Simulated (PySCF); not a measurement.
**Excited-state calculation, with input and output: C₆H₃Cl₂F**

C₆H₃Cl₂F, computed with TDDFT PBE0/def2-SVPD, vertical, gas phase, core orbitals frozen in the response (PySCF 2.14.0).

The geometry comes from this level: GFN2-xTB. It belongs to a series of runs on one base structure; here: PBE0/def2-SVPD; 1 states.

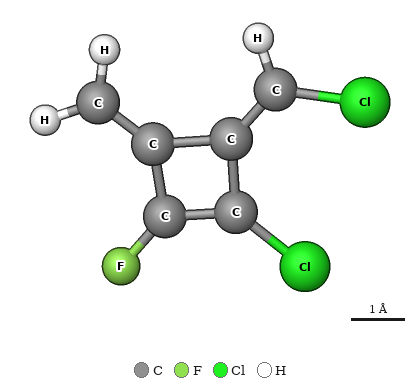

Fig. 1: The structure (ball-and-stick view, seen at a tilt). Bond lengths as drawn: C–C 1.32 to 1.50 Å, C–Cl 1.69 to 1.72 Å, C–F 1.33 Å and C–H 1.08 Å.

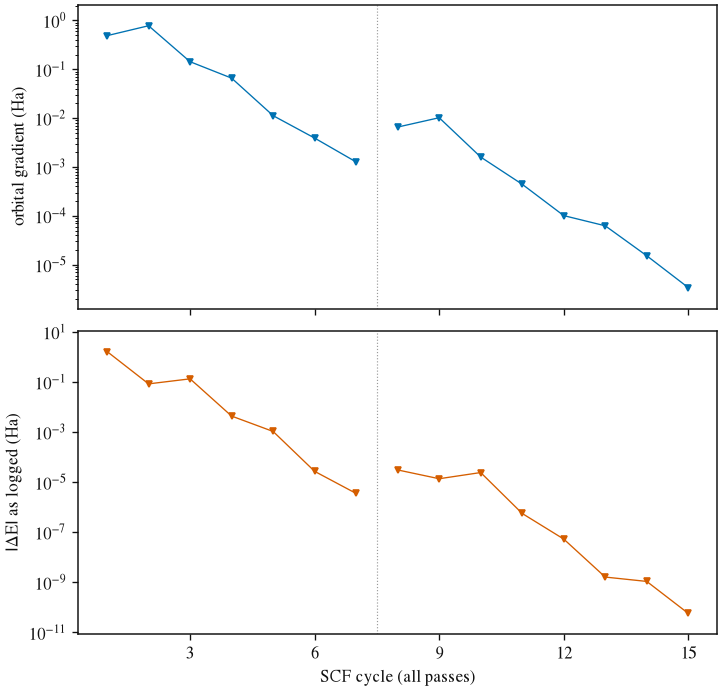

Fig. 2: Convergence of the self-consistent field: orbital gradient and size of the energy change against the SCF cycle. The dotted line marks the change from a coarse to the final integration grid. The first 7 cycles use a coarse grid, the final grid takes over at cycle 8, and the field converges after 15 cycles in all.

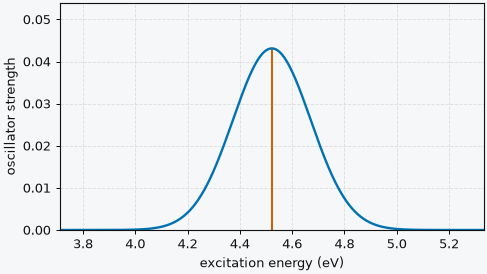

Fig. 3: Computed excitations as sticks (degenerate states added up, dark ones marked on the axis), with a Gaussian envelope of 0.35 eV full width at half maximum, scaled to the tallest. Of the 1 states the lowest lies at 4.52 eV (f = 0.043); the strongest line is at 4.52 eV, or 274 nm (f = 0.043).

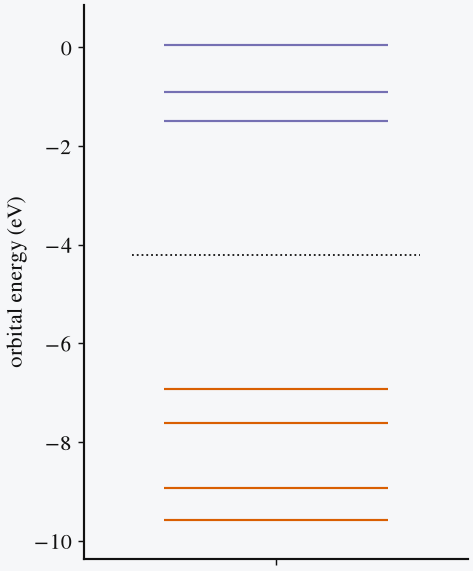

Fig. 4: Orbital energies near the frontier; the dotted line parts filled from empty levels, and levels within 0.02 eV of each other stand side by side. Highest filled −6.92 eV, lowest empty −1.49 eV, 5.43 eV apart.

These pictures come from the run below.

Input
```
{"job": {"kind": "uv", "xc": "PBE0", "basis": "def2-SVPD", "nstates": 1, "ntriplets": 0, "tda": false}, "charge": 0, "multiplicity": 1}
C     -2.017545     0.297028     0.111652
C     -0.799237    -0.211851     0.058078
C     -0.196791    -1.551226     0.083358
F     -0.728246    -2.761853     0.172829
C      1.071199    -1.078696    -0.019021
Cl     2.615743    -1.758441    -0.084208
C      0.595326     0.319931    -0.055159
C      1.139451     1.523484    -0.145281
Cl     2.832710     1.768718    -0.263882
H     -2.884189    -0.335737     0.195007
H     -2.181235     1.358885     0.072056
H      0.554012     2.429073    -0.151457
```

The first line tells a small driver script what to run in PySCF; the rest is the geometry in Å.

Command:
```bash
OMP_NUM_THREADS=1 python <driver script> task.json out
```

Output
```
coarse grid: 12712 points
cycle   1  E = -1249.2202548678  dE =  1.648e+00  |g| = 4.883e-01  |ddm| = 1.050e+01
cycle   2  E = -1249.1361235589  dE =  8.413e-02  |g| = 7.801e-01  |ddm| = 2.605e+00
cycle   3  E = -1249.2696803661  dE = -1.336e-01  |g| = 1.431e-01  |ddm| = 1.529e+00
cycle   4  E = -1249.2740363816  dE = -4.356e-03  |g| = 6.603e-02  |ddm| = 5.292e-01
cycle   5  E = -1249.2750951772  dE = -1.059e-03  |g| = 1.126e-02  |ddm| = 1.510e-01
cycle   6  E = -1249.2751222420  dE = -2.706e-05  |g| = 3.914e-03  |ddm| = 4.000e-02
cycle   7  E = -1249.2751257875  dE = -3.545e-06  |g| = 1.269e-03  |ddm| = 1.184e-02
final grid: 118464 points
cycle   8  E = -1249.4128533689  dE = -3.081e-05  |g| = 6.576e-03  |ddm| = 2.160e-01
cycle   9  E = -1249.4128396364  dE =  1.373e-05  |g| = 1.022e-02  |ddm| = 4.287e-02
cycle  10  E = -1249.4128638841  dE = -2.425e-05  |g| = 1.601e-03  |ddm| = 2.855e-02
cycle  11  E = -1249.4128644471  dE = -5.630e-07  |g| = 4.436e-04  |ddm| = 3.969e-03
cycle  12  E = -1249.4128645007  dE = -5.356e-08  |g| = 1.013e-04  |ddm| = 1.211e-03
cycle  13  E = -1249.4128645023  dE = -1.627e-09  |g| = 6.265e-05  |ddm| = 4.141e-04
cycle  14  E = -1249.4128645034  dE = -1.090e-09  |g| = 1.527e-05  |ddm| = 1.668e-04
cycle  15  E = -1249.4128645034  dE = -5.775e-11  |g| = 3.402e-06  |ddm| = 5.335e-05
converged SCF energy = -1249.4128645034

Static polarisability (au): isotropic 105.262, principal 59.102 112.283 144.402

Singlet excitations
state   eV       nm        f      main configurations
  1   4.5222    274.2   0.04311   H->L 0.76, H-1->L 0.12, H->L+1 0.11
```

Summary

```tsv
quantity	value
outcome	converged
total energy	−1249.412865 hartree
HOMO	−6.92 eV
LUMO	−1.49 eV
dipole moment	1.86 D
mean polarisability	105.26 a.u.
lowest excitation	4.52 eV
hardware	1 CPU thread, shared host
wall time	27 s
peak memory	0.89 GiB
```

Notes

Settings chosen away from the usual ones: PBE0/def2-SVPD; 1 states.

Hardware used: one thread of Arm Neoverse V1. The machine was shared with other jobs.
